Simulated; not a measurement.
System: atomic bohrium (Bh), configuration [Rn] 5f14 6d5 7s2 (high spin). Computed with the in-house radial solver: scalar-relativistic Kohn-Sham, PBE, spin-polarised, spherical densities, finite nucleus.

```
Z 107
configuration [Rn] 5f14 6d5 7s2
relativity scalar-relativistic
functional pbe,pbe
spin polarised
nucleus finite rms 5.9733 fm
c 137.035999084
```

The run was one of a batch (task.json lists them), launched with:
```bash
python run_ks.py task.json out
```

Wanted: the reduced density gradient s and the kinetic indicator α = (τ − τW)/τunif, the ingredients of GGAs and meta-GGAs.

s starts near 1.38 at the inner end, has maxima between the shells at r = 0.0082 bohr (0.78), 0.046 bohr (0.48), 0.14 bohr (0.42) and 0.36 bohr (0.51), and grows in the tail, to 2.1 at 4.3 bohr. α peaks at r = 0.015 bohr (1.4), 0.063 bohr (1.3), 0.16 bohr (1.4), 0.42 bohr (1.5), 0.93 bohr (1.1) and 2.0 bohr (1.1), where shells overlap, and is small where one s orbital dominates. In the tail α rises again, to 1.6 at the end, as it does where the highest occupied level has l > 0.

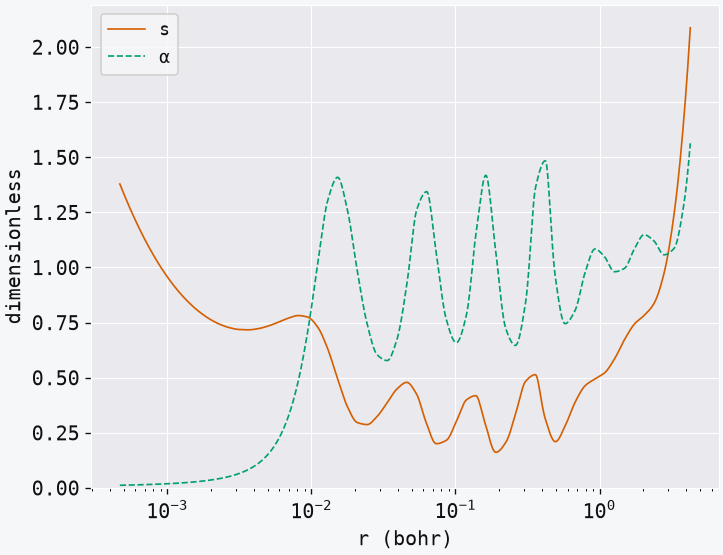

Cost: the run behind this took 0.46 s (wall time) on one thread (processor not recorded).
